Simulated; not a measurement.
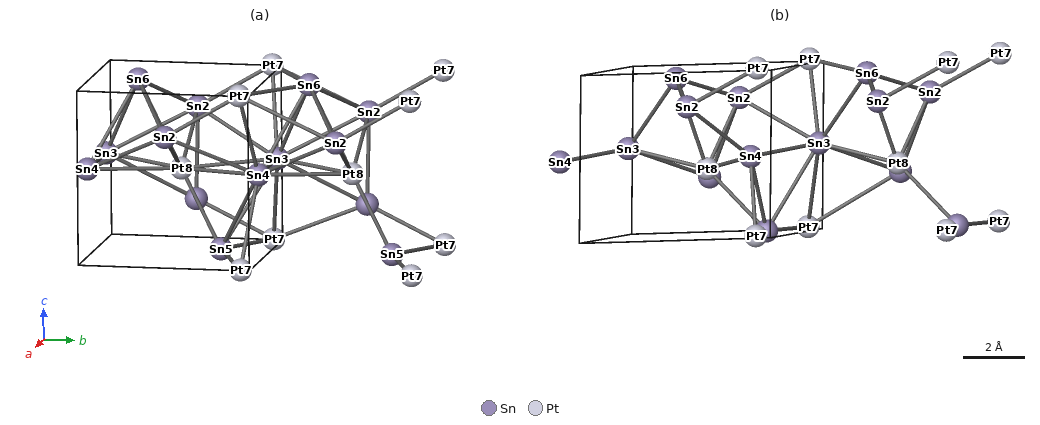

The structure of a crystal of Sn₃Pt (built on the A15_223 type) (coarse preliminary run) before (left) and after (right) a relaxation, at one scale.

Style: ball-and-stick. Shown: the cell of the calculation, repeated 1 × 2 × 1 with one cell outlined, slightly off an axis.

Case: A15 type (Pm-3n, No. 223); cell x1, atoms moved at random (sigma 0.1 Å) and cell strained at random (1.5 %), then relaxed without symmetry.

These are results of DFT PBE, scalar-relativistic, plane waves, PAW, not measurements. (plane-wave cutoff 420 eV; k-point mesh 4 × 4 × 4; occupations gaussian; smearing width 0.1 eV; no spin polarisation; cell and atoms relaxed; force threshold 0.015 eV/Å; at most 120 steps)

Q: Summarise the run.

A: The run was cut off at its time limit before the relaxation converged, so the last structure is only a point on the way. After 8 geometry steps the energy has fallen by 242 meV per atom. The largest force component goes from 1.5 to 0.23 eV/Å. Pressure: 0.36 GPa at the start and 0.08 GPa at the end. The atom that moves furthest relative to the cell is a Sn atom (1.18 Å roughly along −b). By element the largest moves are Sn 1.18 Å, Pt 0.85 Å. The drawn cell changes as follows: a 5.659 → 5.604 Å (−1.0 %), b 5.760 → 6.327 Å (+9.8 %), c 5.895 → 5.899 Å (+0.1 %), α 89.6° → 85.8°, β 87.5° → 73.9°, γ 89.2° → 101.8°; the volume changes by +1.5 %. Among the contacts that change: Sn–Sn 5.386 → 3.408 Å, Pt–Sn 3.215 → 5.118 Å, Sn–Sn 3.593 → 5.313 Å, Pt–Sn 3.371 → 4.840 Å. Bond angles that change, for instance: Sn–Sn–Pt 64.6° → 119.0°, Sn–Sn–Sn 177.0° → 124.1°, Sn–Sn–Sn 176.3° → 132.5°. The space group stays P1 (No. 1). The run took 9.5 min on 1 thread of Intel(R) Xeon(R) Platinum 8259CL CPU @ 2.50GHz (Skylake/Cascade Lake), with other jobs on the host, peak memory 0.69 GiB.
